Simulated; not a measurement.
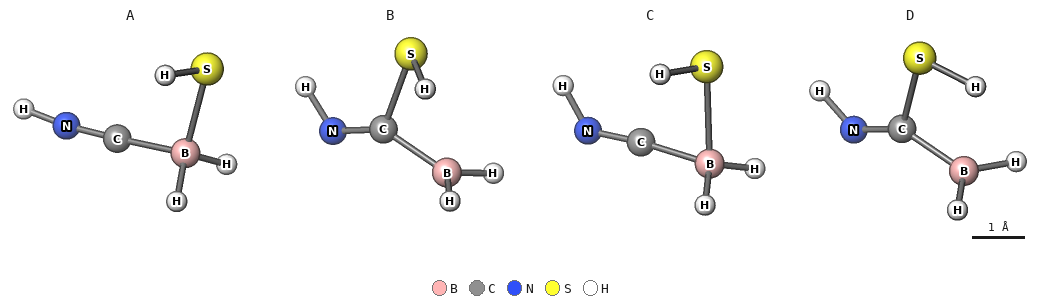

4 geometries from one relaxation of CH4BNS, in shuffled order. The picture is a ball-and-stick view, seen at a tilt.

Computed with an electronic-structure code, RKS PBE0-D4/def2-TZVP. Settings: force threshold 0.005 eV/Å; at most 200 steps.

Question: Put them in the order of the run, from the start to the converged end.

Answer: D, B, C, A. They are steps 0, 17, 23, 36, at +19.9 kcal/mol, +16.5 kcal/mol, +6.18 kcal/mol relative to the last. The energy falls by 19.9 kcal/mol in 32 accepted moves (36 points after the start). Largest force component: 1.1 eV/Å at the start, 0.0036 eV/Å at the end. The line search rejected the trial steps at points 11, 14, 27, 31 of the run. The largest move after the best rigid fit is that of the S atom, 1.35 Å. Largest moves by element: S 1.35 Å, H 0.93 Å, B 0.36 Å, C 0.31 Å, N 0.17 Å. Near-neighbour distances that change, for instance: C–S 1.880 → 2.740 Å, B–S 2.502 → 1.910 Å, C–N 1.229 → 1.155 Å, B–H 1.168 → 1.206 Å. New bonds form: B–S (2.50 → 1.91 Å). Bonds break: C–S (1.88 → 2.74 Å). Among the angles between lasting bonds that change: C–N–H 121.1° → 173.3°, B–C–N 141.6° → 178.0°, C–B–H 118.9° → 105.7°. The run took 98 s on 2 threads of Arm Neoverse V2, with other jobs on the host.
